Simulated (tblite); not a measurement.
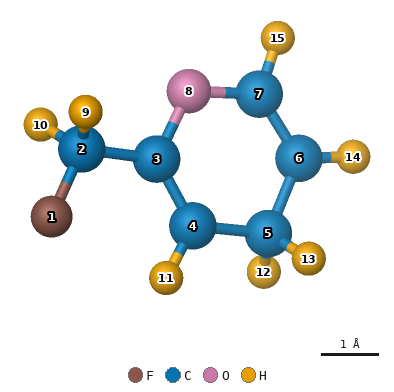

C6H7FO, before the relaxation. The picture is a ball-and-stick view, seen at a tilt.

These are results of GFN2-xTB geometry optimisation, gas phase in tblite, not measurements.

```xyz
15

F     2.9325   -0.9512   -0.0228
C     2.3140    0.2486    0.2361
C     0.8381    0.1585    0.1100
C     0.1633   -0.9477   -0.2500
C    -1.3300   -0.9938   -0.3615
C    -1.9584    0.3345   -0.0697
C    -1.2035    1.3941    0.2676
O     0.1751    1.3648    0.3757
H     2.7321    0.9806   -0.4479
H     2.5876    0.5290    1.2703
H     0.7046   -1.8761   -0.4434
H    -1.7344   -1.7477    0.3202
H    -1.6012   -1.2917   -1.3778
H    -3.0282    0.4241   -0.1312
H    -1.5959    2.3820    0.5026
```

Question: Where does the relaxation end?

Answer: The atom that moves furthest after the best rigid fit is H15 (0.059 Å). By element the largest moves are H 0.059 Å, C 0.048 Å, O 0.031 Å, F 0.031 Å. Near-neighbour distances that change, for instance: C3–O8 1.402 → 1.376 Å, C3–C4 1.345 → 1.325 Å, C2–C3 1.484 → 1.504 Å, C7–O8 1.383 → 1.368 Å. Bond angles that change, for instance: C2–C3–O8 113.7° → 110.1°, C4–C3–O8 121.4° → 124.6°, C4–C5–C6 112.1° → 109.3°. The energy falls by 2.27 kcal/mol in 24 geometry steps.

Final geometry:

```xyz
15

F     2.9209   -0.9236   -0.0162
C     2.2941    0.2620    0.2482
C     0.8022    0.1445    0.0997
C     0.1518   -0.9573   -0.2438
C    -1.3434   -1.0108   -0.3733
C    -1.9181    0.3417   -0.0629
C    -1.1600    1.3729    0.2696
O     0.2038    1.3525    0.3733
H     2.6912    1.0069   -0.4515
H     2.5554    0.5503    1.2733
H     0.7077   -1.8592   -0.4398
H    -1.7553   -1.7657    0.3090
H    -1.6240   -1.3204   -1.3883
H    -2.9880    0.4586   -0.1174
H    -1.5428    2.3559    0.4983
```

The end point in the same view:

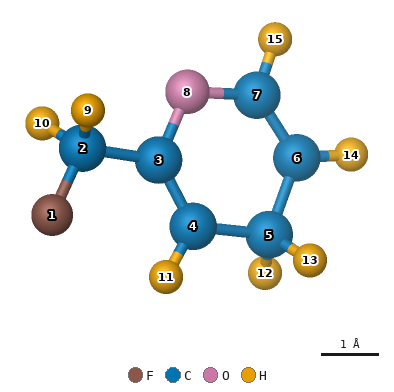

Cost: the GFN2-xTB geometry optimisation behind this (15 atoms in its input) took 0.12 s of wall time on one thread of Arm Neoverse V2, with a peak memory of 0.18 GiB. The host was shared, so the time is rough.
